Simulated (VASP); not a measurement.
# States at the surface and inside: Mo(110)

A slab of 7 layers with Mo(110) faces, not relaxed. An r²SCAN calculation by VASP (a plane-wave cutoff of 300 eV and 16 × 16 × 1 k-points). The map gives each layer's density of states an atom. Energies come in steps of 0.2 eV.

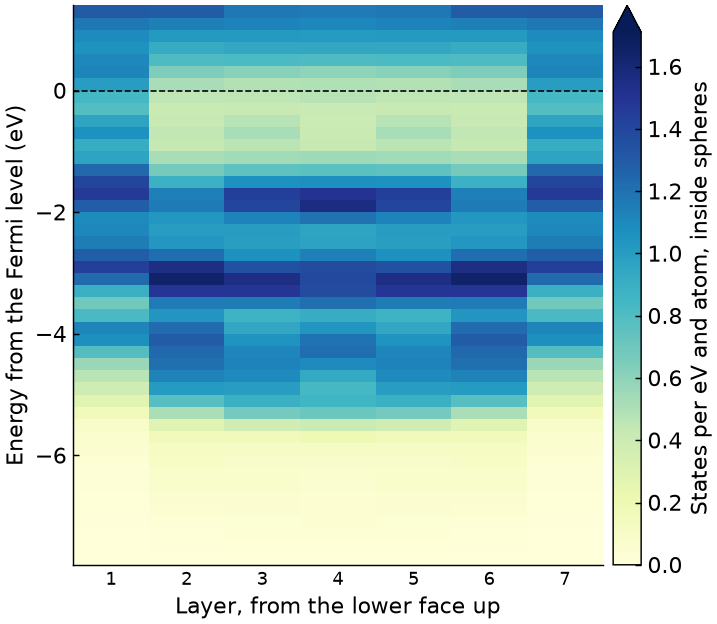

On average between −2 and 0 eV the outermost layers have 1.1 states per eV and atom, the middle layer 0.76. Between 0 and 1 eV the outermost layers have 1.1 states per eV and atom on average, the middle layer 0.77. The run leaves out spin–orbit coupling, which splits some of these bands by up to a few tenths of an eV.

Run time: 3.9 min on 2 MPI ranks of Intel Xeon 6975P-C (Granite Rapids), shared host (VASP, SCF, bands and DOS, r2SCAN, Mo, 7 atoms, k-mesh 16×16×1, cutoff 300 eV).
